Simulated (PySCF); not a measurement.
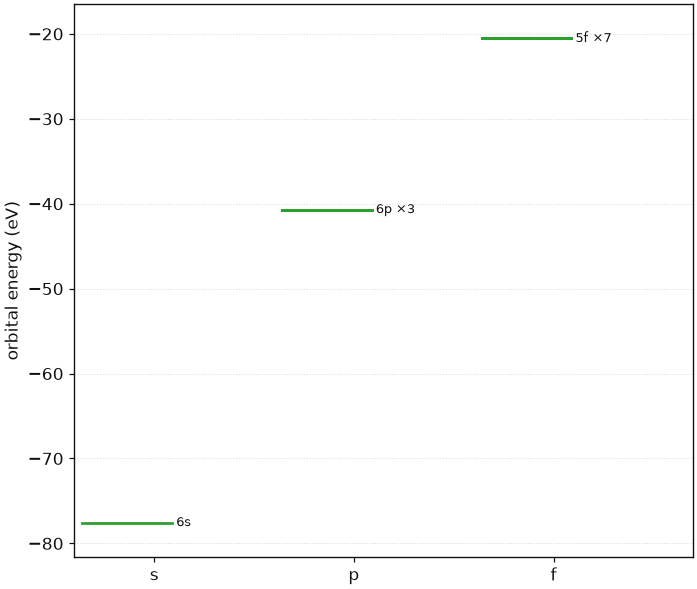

*Orbital energies of the mean field, from the top down to −77.6 eV, by angular momentum; ×n counts the orbitals under one label.*

The highest filled orbital is 5f at −20.5 eV, the lowest empty one s at −14.6 eV.

# Run report: No²⁺, atomic calculation

No²⁺, configuration 1s2 2s2 2p6 3s2 3p6 3d10 4s2 4p6 4d10 4f14 5s2 5p6 5d10 5f14 6s2 6p6, multiplicity 1. Computed at this level: unrestricted M06-L, cc-pVTZ-X2C, spin-free X2C-1e, Gaussian nucleus (PySCF).

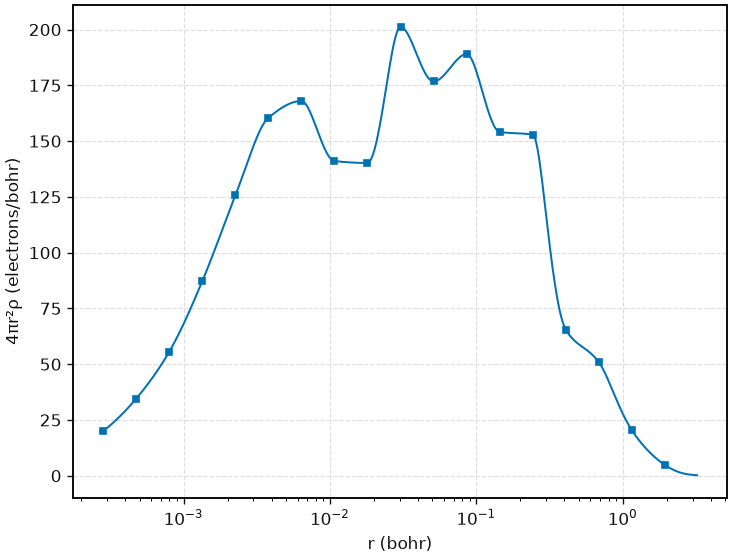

*Spherically averaged radial density 4πr²ρ of the mean field; markers are the stored points, which are sparse, and the line is a monotone interpolation between them.*

The largest stored value is 201 electrons/bohr at r = 0.030 bohr. Root-mean-square radii of the shells: 5s 0.581, 5p 0.656, 5d 0.764, 5f 1.16, 6s 1.29, 6p 1.64 bohr.

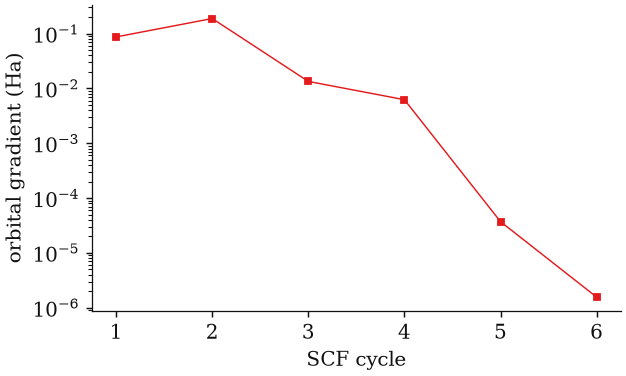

*Convergence: orbital gradient against the SCF cycle.*

The residual comes down, with one marked jump up, by a factor of about 2, at step 2. It goes from 0.087 to 1.6×10⁻⁶ in 6 steps.

These pictures come from the run below.

**Input**
```python
from pyscf import gto, scf, dft, mp, cc
import basis_set_exchange as bse
mol = gto.M(atom="No 0 0 0", charge=2, spin=0, symmetry="D2h",
            basis=gto.basis.parse(bse.get_basis("cc-pVTZ-X2C", elements=["No"], fmt="nwchem", header=False)),
            nucmod="G")
mf = dft.UKS(mol, xc="M06L").sfx2c1e()
mf.irrep_nelec = {'Ag': (12, 12), 'B1g': (3, 3), 'B2g': (3, 3), 'B3g': (3, 3), 'Au': (2, 2), 'B1u': (9, 9), 'B2u': (9, 9), 'B3u': (9, 9)}
mf.kernel()
```

The script is an equivalent of what the driver set up; the driver started from orbitals of its own, so the log can be shorter than this script's would be, and it computed the properties (radii, ⟨L²⟩, response) afterwards. It held the occupations shell by shell, which the script's counts by irreducible representation don't always enforce.

The run was one of a batch that the task file lists, launched with:
```bash
OMP_NUM_THREADS=2 python <driver script> TASK.json OUT
```

**Log (extracts)**
```
damping factor = 0
level_shift factor = 0
DIIS = <class 'pyscf.scf.diis.CDIIS'>
diis_start_cycle = 1
diis_space = 10
diis_damp = 0
SCF conv_tol = 1e-09
SCF conv_tol_grad = None
number electrons alpha = 50  beta = 50
XC functionals = M06L
    Y. Zhao and D. G. Truhlar.,  J. Chem. Phys. 125, 194101 (2006)
    Y. Zhao and D. G. Truhlar.,  J. Chem. Phys. 125, 194101 (2006)
    Y. Zhao and D. G. Truhlar.,  Theor. Chem. Acc. 120, 215 (2008)
cycle= 1 E= -36578.1830590422  delta_E= -0.0214  |g|= 0.0869  |ddm|= 0.152
cycle= 2 E= -36578.1806199483  delta_E= 0.00244  |g|= 0.188  |ddm|= 0.0646
cycle= 3 E= -36578.1842323327  delta_E= -0.00361  |g|= 0.0134  |ddm|= 0.0341
cycle= 4 E= -36578.184264955  delta_E= -3.26e-05  |g|= 0.00622  |ddm|= 0.00596
cycle= 5 E= -36578.1842699253  delta_E= -4.97e-06  |g|= 3.71e-05  |ddm|= 0.00143
cycle= 6 E= -36578.1842699256  delta_E= -2.18e-10  |g|= 1.56e-06  |ddm|= 2.71e-05
converged SCF energy = -36578.1842699256  <S^2> = -4.2632564e-14  2S+1 = 1
```

**Results in brief**

- outcome: converged
- total energy: −36578.1843 hartree
- SCF iterations: 6
- hardware: 2 threads of Arm Neoverse V2, 23 GiB of memory available, shared host
- wall time: 11 s (CPU time 22 s)

**Remarks**

Radii and densities are those of the two-component orbitals, without the picture-change correction, so the innermost s shells come out slightly too small (about 1 % for 1s near Z = 40, more for heavier atoms).
